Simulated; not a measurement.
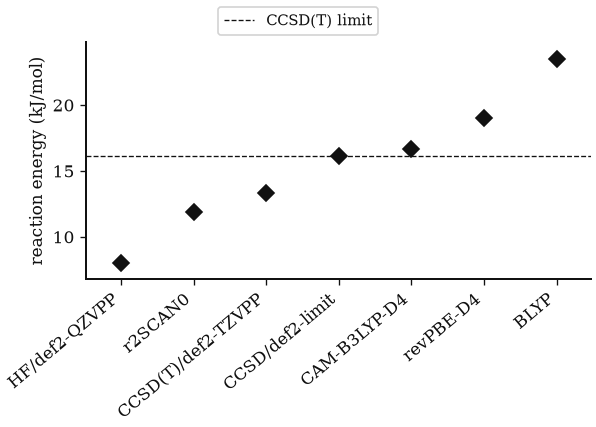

Electronic reaction energy of HfHOCl₃ ([OH][Hf]([Cl])([Cl])[Cl]) + C₂H₄FI (CC(F)I) → HfHOICl₂ ([OH][Hf]([Cl])([Cl])[I]) + C₂H₄ClF (CC(F)Cl) (SMILES in brackets) at several levels (functionals in def2-TZVPP unless a basis is named), isolated molecules at PBE0-D4 triple-zeta geometries, minima by their frequencies, no zero-point or thermal terms. The line is frozen-core CCSD(T) at the basis limit (MP2 extrapolated from triple and quadruple zeta, plus CCSD(T) less MP2 in a smaller set). No dispersion term is added to r2SCAN0 and BLYP. The distance of CCSD(T)/def2-TZVPP to the limit includes basis error. Core potentials past Kr.

Which level comes closest to the line (CCSD(T) limit), and which misses most?

Answer. Closest CCSD/def2-limit (16.2 kJ/mol), against 16.1 kJ/mol; farthest HF/def2-QZVPP (8.0 kJ/mol).

Give the values.

Answer.
```csv
level,kJ/mol,less CCSD(T) limit
HF/def2-QZVPP,8.0,−8.1
r2SCAN0,11.9,−4.2
CCSD(T)/def2-TZVPP,13.4,−2.8
CCSD/def2-limit,16.2,0.0
CAM-B3LYP-D4,16.7,0.5
revPBE-D4,19.1,2.9
BLYP,23.5,7.4
CCSD(T) limit,16.1,0.0
```

Known limits of this run: outer-core shells are correlated without core-valence functions, which makes the correlated values less sure; spin-orbit coupling is left out, and with I and Hf it can shift these values.
